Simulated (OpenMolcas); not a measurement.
## GeSiH6O (SMILES [OH][GeH2][SiH3]): methods side by side

The species is GeSiH6O (9 atoms), meant as a singlet with charge 0. As SMILES, `[OH][GeH2][SiH3]`. Geometry: relaxed at PBE0-D4/def2-TZVP. This is one conformer, not always the lowest.

```xyz
9

O    -1.6654    1.0032   -0.8548
Ge    0.0863    0.8996   -0.4955
Si    0.5258   -1.0107    0.8704
H    -1.9734    0.2679   -1.3890
H     0.8737    0.8321   -1.8244
H     0.3881    2.2267    0.2159
H     1.9860   -1.1328    1.1284
H     0.0601   -2.2362    0.1663
H    -0.1928   -0.8961    2.1658
```

Quantity: the dipole moment, in D. The values are calculated.

```json
{"level": "HF/cc-pVDZ", "kind": "Hartree–Fock", "program": "OpenMolcas", "value (D)": "1.70", "CPU time": "7.6 s"}
{"level": "SVWN5/cc-pVDZ", "kind": "LDA", "program": "OpenMolcas", "value (D)": "1.31", "CPU time": "19 s"}
{"level": "BLYP/cc-pVDZ", "kind": "GGA", "program": "OpenMolcas", "value (D)": "1.26", "CPU time": "32 s"}
{"level": "TPSS/cc-pVDZ", "kind": "meta-GGA", "program": "OpenMolcas", "value (D)": "1.28", "CPU time": "44 s"}
{"level": "B3LYP/cc-pVDZ", "kind": "global hybrid", "program": "OpenMolcas", "value (D)": "1.38", "CPU time": "28 s"}
{"level": "BHLYP/cc-pVDZ", "kind": "global hybrid", "program": "OpenMolcas", "value (D)": "1.53", "CPU time": "26 s"}
{"level": "M06-2X/cc-pVDZ", "kind": "hybrid meta-GGA", "program": "OpenMolcas", "value (D)": "1.47", "CPU time": "35 s"}
{"level": "PBE0/cc-pVDZ", "kind": "global hybrid", "program": "OpenMolcas", "value (D)": "1.39", "CPU time": "27 s"}
```

All-electron rows without a relativistic Hamiltonian named are non-relativistic. The values span 1.26 to 1.70 D. Magnitudes only. CPU times are rough (shared hosts).

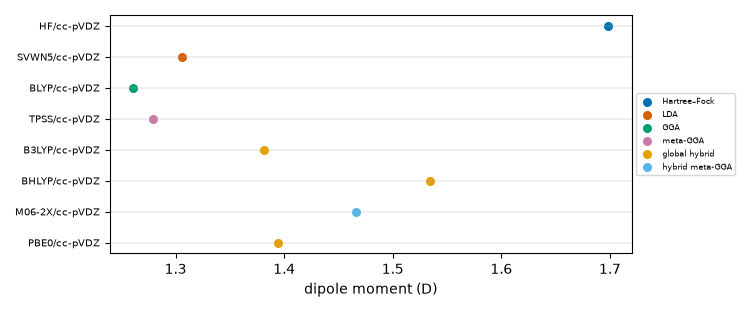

The values of the table, level by level.

Hardware for the timed runs behind this: one thread of Intel Xeon 6975P-C (Granite Rapids). The machines were shared with other jobs.
